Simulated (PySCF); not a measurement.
CH$_{7}$NOSSi$_{3}$: excited-state calculation

CH$_{7}$NOSSi$_{3}$, SMILES N#C[SiH2]S[SiH2]O[SiH3], computed with TDDFT PBE0/def2-SVPD, vertical, gas phase, core orbitals frozen in the response (PySCF 2.14.0).

The geometry comes from this level: GFN2-xTB.

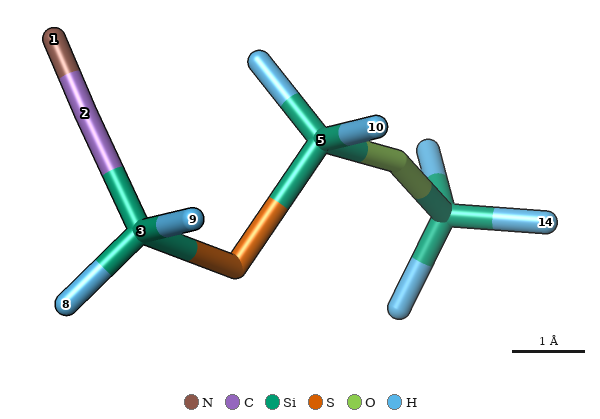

*The structure as given in the input (stick view, seen at a tilt; atoms are numbered from 1 in the order of the input).*

The input
```
{"job": {"kind": "uv", "xc": "PBE0", "basis": "def2-SVPD", "nstates": 6, "ntriplets": 2}, "charge": 0, "multiplicity": 1}
N      3.405771     1.455992     1.318885
C      3.142467     0.494880     0.753943
Si     2.642549    -1.046440    -0.174359
S      0.523092    -1.276448    -0.004776
Si    -0.228562     0.665889    -0.563801
O     -1.824962     0.582803    -0.491029
Si    -3.303613    -0.004154    -0.122177
H      3.219944    -2.204094     0.484812
H      3.047861    -0.822918    -1.558320
H      0.127464     0.911824    -1.952309
H      0.244613     1.635636     0.406264
H     -3.813314     0.895017     0.909204
H     -3.151100    -1.375506     0.350358
H     -4.032889     0.087048    -1.383839
```

The first line tells a small driver script what to run in PySCF; the rest is the geometry in Å.

Command:
```bash
OMP_NUM_THREADS=1 python <driver script> task.json out
```

Log
```
coarse grid: 14072 points
cycle   1  E = -1437.5574432239  dE =  6.089e-01  |g| = 7.855e-01  |ddm| = 5.394e+00
cycle   2  E = -1437.2364560522  dE =  3.210e-01  |g| = 1.457e+00  |ddm| = 2.466e+00
cycle   3  E = -1437.6786642722  dE = -4.422e-01  |g| = 1.863e-01  |ddm| = 1.587e+00
cycle   4  E = -1437.6840785187  dE = -5.414e-03  |g| = 1.110e-01  |ddm| = 2.786e-01
cycle   5  E = -1437.6866000115  dE = -2.521e-03  |g| = 2.496e-02  |ddm| = 1.320e-01
cycle   6  E = -1437.6867644247  dE = -1.644e-04  |g| = 4.031e-03  |ddm| = 4.931e-02
cycle   7  E = -1437.6867698263  dE = -5.402e-06  |g| = 9.840e-04  |ddm| = 1.252e-02
final grid: 118536 points
cycle   8  E = -1437.8547577628  dE = -1.003e-05  |g| = 6.863e-03  |ddm| = 5.486e-02
cycle   9  E = -1437.8547455099  dE =  1.225e-05  |g| = 1.048e-02  |ddm| = 2.114e-02
cycle  10  E = -1437.8547672206  dE = -2.171e-05  |g| = 1.070e-03  |ddm| = 1.184e-02
cycle  11  E = -1437.8547674666  dE = -2.460e-07  |g| = 3.752e-04  |ddm| = 1.688e-03
cycle  12  E = -1437.8547674963  dE = -2.969e-08  |g| = 1.143e-04  |ddm| = 5.001e-04
cycle  13  E = -1437.8547674994  dE = -3.120e-09  |g| = 2.380e-05  |ddm| = 2.245e-04
cycle  14  E = -1437.8547674996  dE = -1.974e-10  |g| = 5.784e-06  |ddm| = 6.304e-05
```

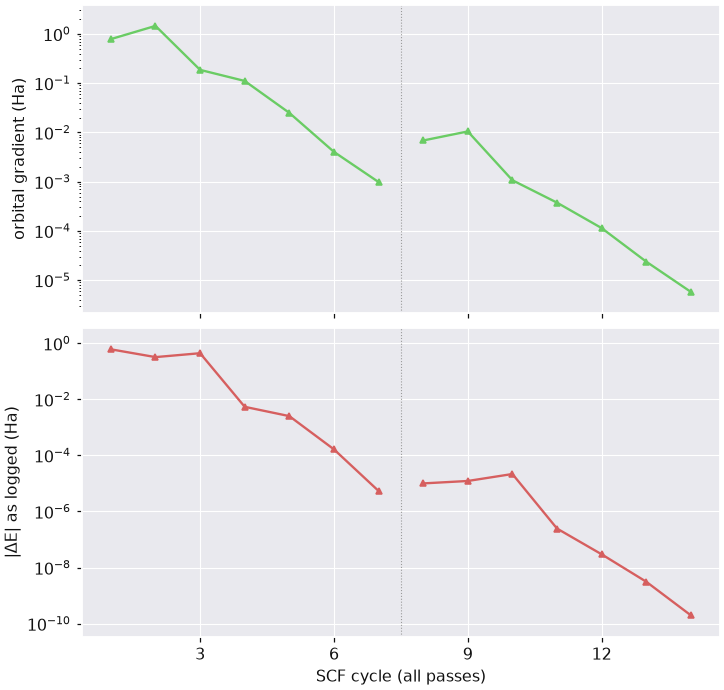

*Convergence of the self-consistent field: orbital gradient and size of the energy change against the SCF cycle. The dotted line marks the change from a coarse to the final integration grid.*

The first 7 cycles use a coarse grid, the final grid takes over at cycle 8, and the field converges after 14 cycles in all.

```
converged SCF energy = -1437.8547674996

Static polarisability (au): isotropic 114.192, principal 94.449 111.803 136.324

Singlet excitations
state   eV       nm        f      main configurations
  1   5.4622    227.0   0.01149   H->L 0.98
  2   5.6631    218.9   0.00040   H->L+1 0.97
  3   6.4170    193.2   0.00758   H->L+2 0.49, H->L+3 0.42
  4   6.4976    190.8   0.01972   H->L+3 0.49, H->L+2 0.40
  5   6.7405    183.9   0.01759   H-1->L 0.51, H-2->L 0.23
  6   6.9052    179.6   0.00137   H-2->L+1 0.41, H-1->L+1 0.22, H->L+4 0.17

Triplet excitations (Tamm-Dancoff, eV): 5.1514 5.5066
```

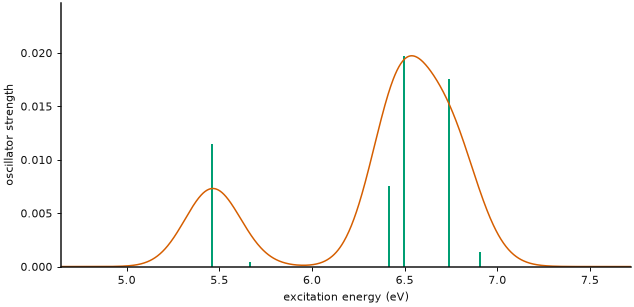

*Computed excitations as sticks (degenerate states added up, dark ones marked on the axis), with a Gaussian envelope of 0.35 eV full width at half maximum, scaled to the tallest.*

Of the 6 states the lowest lies at 5.46 eV (f = 0.011); the strongest line is at 6.50 eV, or 191 nm (f = 0.020).

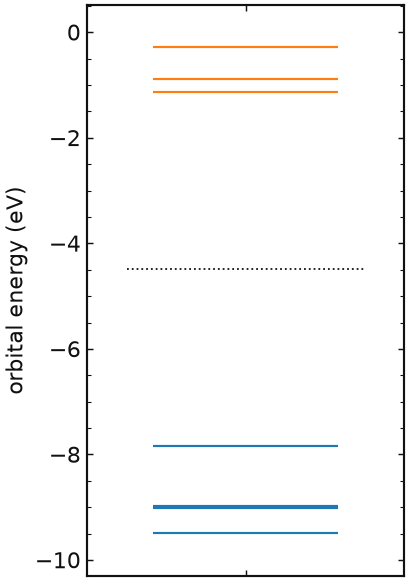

*Orbital energies near the frontier; the dotted line parts filled from empty levels, and levels within 0.02 eV of each other stand side by side.*

Highest filled −7.85 eV, lowest empty −1.13 eV, 6.72 eV apart.

Summary

```tsv
quantity	value
outcome	converged
total energy	−1437.854767 hartree
HOMO	−7.85 eV
LUMO	−1.13 eV
dipole moment	2.98 D
mean polarisability	114.19 a.u.
lowest singlet excitation	5.46 eV
hardware	1 CPU thread, shared host
wall time	34 s
peak memory	0.9 GiB
```

Hardware: one thread of Arm Neoverse V2. The machine was shared with other jobs.
